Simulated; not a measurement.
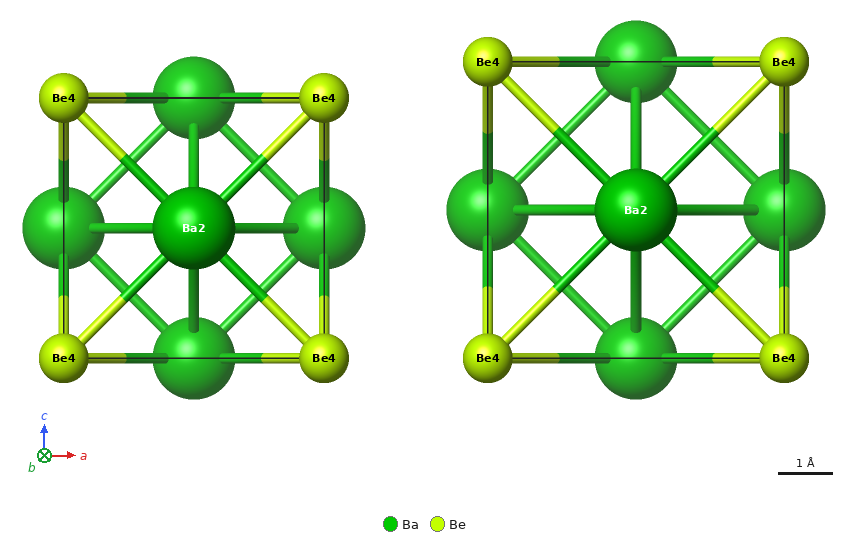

Two geometries of a crystal of Ba$_{3}$Be (built on the Cu3Au (L1_2)_221 type) (coarse preliminary run), drawn at one scale. One is the start of a relaxation, the other its converged end. Style: ball-and-stick. Shown: the cell of the calculation, along the b axis.

All numbers below come from an electronic-structure code, DFT PBE, scalar-relativistic, plane waves, PAW. (plane-wave cutoff 420 eV; k-point mesh 4 × 4 × 4; occupations gaussian; smearing width 0.1 eV; no spin polarisation; cell and atoms relaxed; force threshold 0.04 eV/Å; at most 70 steps)

### Which one is relaxed?

The right one is the relaxed one. Case: Cu3Au (L1_2) type (Pm-3m, No. 221). Over 4 accepted moves (6 points after the start) the energy falls by 281 meV per atom. All forces vanish by symmetry, so only the cell relaxes. Pressure: 8.46 GPa at the start and −0.05 GPa at the end. At 2 points the geometry stayed and the basis and grid were re-selected for the new cell (energy shift of 2.1 meV per atom at most each time). The atoms keep their places relative to the cell (all moves are under 0.005 Å). The drawn cell changes as follows: a = b = c 4.903 → 5.583 Å (+13.9 %); the volume changes by +47.7 %. Among the contacts that change: Ba–Be 3.467 → 3.948 Å, Ba–Ba 3.467 → 3.948 Å. The space group stays Pm-3m (No. 221).

Time and hardware: the PBE cell relaxation behind this (4 atoms in its input) took 9.3 s on one thread of Intel Xeon 6975P-C (Granite Rapids), with a peak memory of 0.44 GiB. Launch command: `dft run input.yaml --threads 1 --pin off --max-ram 2560MiB --backend cpu --events-out ev --progress --plain --runs-dir out`. The host was shared, so the time is rough. The program was a development build.
